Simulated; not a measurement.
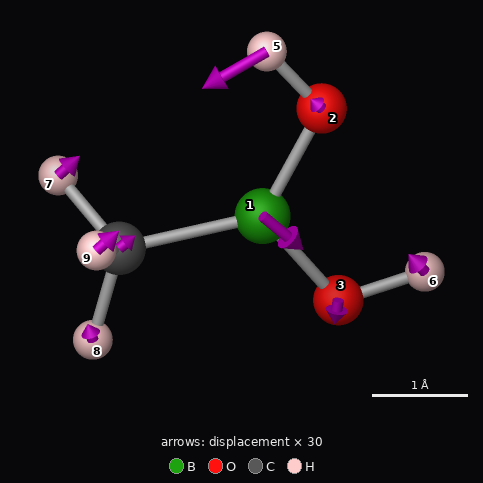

A relaxation of CH$_{5}$BO$_{2}$. The starting structure is drawn; purple arrows show the displacements, magnified 30 times. The two geometries are superimposed by the best rigid fit.

A ball-and-stick model, seen at a tilt.

It is one of the separated products of a reaction.

Computed with RKS PBE0-D4/def2-TZVP.

The input:
```yaml
crystal:
  periodic: [false, false, false]
  atoms:
    - {symbol: B, position_ang: [-0.373150, 0.491572, -0.202057]}
    - {symbol: O, position_ang: [-1.127623, 1.591177, -0.486576]}
    - {symbol: O, position_ang: [-0.299228, -0.450564, -1.202308]}
    - {symbol: C, position_ang: [0.384072, 0.246374, 1.144550]}
    - {symbol: H, position_ang: [-1.162967, 2.231771, 0.225676]}
    - {symbol: H, position_ang: [-0.798137, -0.208756, -1.988724]}
    - {symbol: H, position_ang: [-0.314866, 0.234125, 1.986880]}
    - {symbol: H, position_ang: [0.930480, -0.697200, 1.146134]}
    - {symbol: H, position_ang: [1.097751, 1.052036, 1.343371]}
basis:
  gaussian: {orbitals: def2-TZVP}
hamiltonian: {xc: pbe0, dispersion: d4}
relax: {f_tol: 0.005, max_steps: 200}
```

Describe the change and its energy.

Answer. H5 moves most after the best rigid fit: 0.026 Å. By element the largest moves are H 0.026 Å, B 0.021 Å, O 0.010 Å, C 0.007 Å. Some distances before and after: B1–O3 1.376 → 1.362 Å, B1–O2 1.364 → 1.372 Å, B1–C4 1.564 → 1.571 Å. The energy falls by 0.011 eV in 5 geometry steps. Largest force component: 0.73 eV/Å at the start, 0.0015 eV/Å at the end. The run took about 30 core-seconds on a shared host.
